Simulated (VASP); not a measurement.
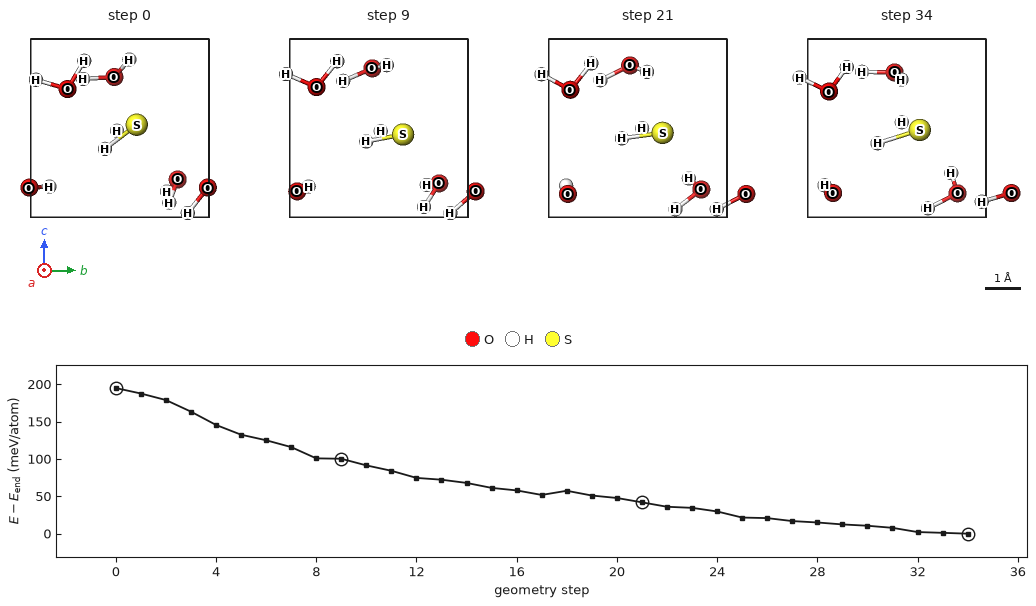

Frames of a relaxation of an amorphous cell of composition H$_{10}$SO$_{4}$, marked on the history of the run. The picture is a ball-and-stick view of the cell of the calculation, seen along the a axis.

The run lets the atoms move in a fixed cell.

These are results of Kohn-Sham DFT of a periodic cell, PBE with D3(BJ), VASP PAW PBE potentials, recommended in VASP, not measurements.

The input:
```
  ALGO = Normal
  EDIFF = 1E-7
  EDIFFG = -0.3
  ENCUT = 520
  GGA = PE
  IBRION = 2
  ISIF = 2
  ISMEAR = -1
  IVDW = 12
  LASPH = True
  LCHARG = False
  LREAL = Auto
  LWAVE = False
  NELM = 80
  NSW = 35
  PREC = Accurate
  SIGMA = 0.05
```

Run as
```bash
cat potpaw_PBE.64/O/POTCAR potpaw_PBE.64/H/POTCAR potpaw_PBE.64/S/POTCAR > POTCAR
mpirun -np 1 vasp_gam > vasp.out
```

Q: Describe the path.

A: The relaxation stopped without meeting its thresholds, so the last structure isn't shown to be converged. After 34 geometry steps the energy has fallen by 195 meV per atom. The largest force component goes from 2.2 to 0.93 eV/Å. The atom that moves furthest is an O atom (0.90 Å roughly along [−2 3 −1]). Largest moves by element: O 0.90 Å, H 0.70 Å, S 0.29 Å. The cell stays as it was. Among the contacts that change: O–S 2.343 → 3.126 Å, H–S 1.339 → 1.380 Å, H–O 0.969 → 1.002 Å, H–S 1.339 → 1.320 Å. Bond angles that change, for instance: H–O–H 104.0° → 109.3°, H–O–H 104.0° → 99.4°, H–S–H 93.3° → 89.4°. From step 0 to 9: the S atom moves most (0.36 Å), energy −94.6 meV per atom. From step 9 to 21: an O atom moves most (0.39 Å), energy −58.3 meV per atom. From step 21 to 34: H atoms move most (0.34 Å), energy −42.0 meV per atom.

```json
{"step": "0", "E − E(0), meV/atom": "0.00", "largest force component, eV/Å": "2.2160"}
{"step": "1", "E − E(0), meV/atom": "-7.31", "largest force component, eV/Å": "5.4846"}
{"step": "2", "E − E(0), meV/atom": "-16.05", "largest force component, eV/Å": "3.0114"}
{"step": "3", "E − E(0), meV/atom": "-31.59", "largest force component, eV/Å": "1.7404"}
{"step": "4", "E − E(0), meV/atom": "-49.38", "largest force component, eV/Å": "1.4636"}
{"step": "5", "E − E(0), meV/atom": "-62.44", "largest force component, eV/Å": "0.9887"}
{"step": "6", "E − E(0), meV/atom": "-69.89", "largest force component, eV/Å": "2.2048"}
{"step": "7", "E − E(0), meV/atom": "-79.02", "largest force component, eV/Å": "1.5203"}
{"step": "8", "E − E(0), meV/atom": "-94.12", "largest force component, eV/Å": "1.6471"}
{"step": "9", "E − E(0), meV/atom": "-94.64", "largest force component, eV/Å": "1.9743"}
{"step": "10", "E − E(0), meV/atom": "-103.52", "largest force component, eV/Å": "1.7348"}
{"step": "11", "E − E(0), meV/atom": "-110.75", "largest force component, eV/Å": "2.4522"}
{"step": "13", "E − E(0), meV/atom": "-122.69", "largest force component, eV/Å": "1.0568"}
{"step": "14", "E − E(0), meV/atom": "-127.00", "largest force component, eV/Å": "0.7891"}
{"step": "15", "E − E(0), meV/atom": "-133.65", "largest force component, eV/Å": "1.4485"}
{"step": "16", "E − E(0), meV/atom": "-137.03", "largest force component, eV/Å": "0.9759"}
{"step": "18", "E − E(0), meV/atom": "-137.50", "largest force component, eV/Å": "1.9575"}
{"step": "19", "E − E(0), meV/atom": "-143.87", "largest force component, eV/Å": "1.0117"}
{"step": "20", "E − E(0), meV/atom": "-147.15", "largest force component, eV/Å": "0.9935"}
{"step": "21", "E − E(0), meV/atom": "-152.97", "largest force component, eV/Å": "1.2384"}
{"step": "23", "E − E(0), meV/atom": "-160.36", "largest force component, eV/Å": "1.2930"}
{"step": "24", "E − E(0), meV/atom": "-165.18", "largest force component, eV/Å": "0.9353"}
{"step": "25", "E − E(0), meV/atom": "-173.35", "largest force component, eV/Å": "1.2031"}
{"step": "26", "E − E(0), meV/atom": "-174.09", "largest force component, eV/Å": "1.4552"}
{"step": "28", "E − E(0), meV/atom": "-179.95", "largest force component, eV/Å": "0.8839"}
{"step": "29", "E − E(0), meV/atom": "-182.54", "largest force component, eV/Å": "0.6771"}
{"step": "30", "E − E(0), meV/atom": "-184.32", "largest force component, eV/Å": "0.8774"}
{"step": "31", "E − E(0), meV/atom": "-187.10", "largest force component, eV/Å": "0.8949"}
{"step": "33", "E − E(0), meV/atom": "-193.79", "largest force component, eV/Å": "1.3711"}
{"step": "34", "E − E(0), meV/atom": "-194.93", "largest force component, eV/Å": "0.9317"}
```

Limits of the set-up: the periodic images lie only 5.2 Å apart, so the values are limited by the cell's size.

The PBE+D3(BJ) relaxation behind this (15 atoms in its input) lasted 4.9 min of wall time on one MPI rank of Intel Xeon 6975P-C (Granite Rapids). The host was shared with other jobs, which can slow a run.
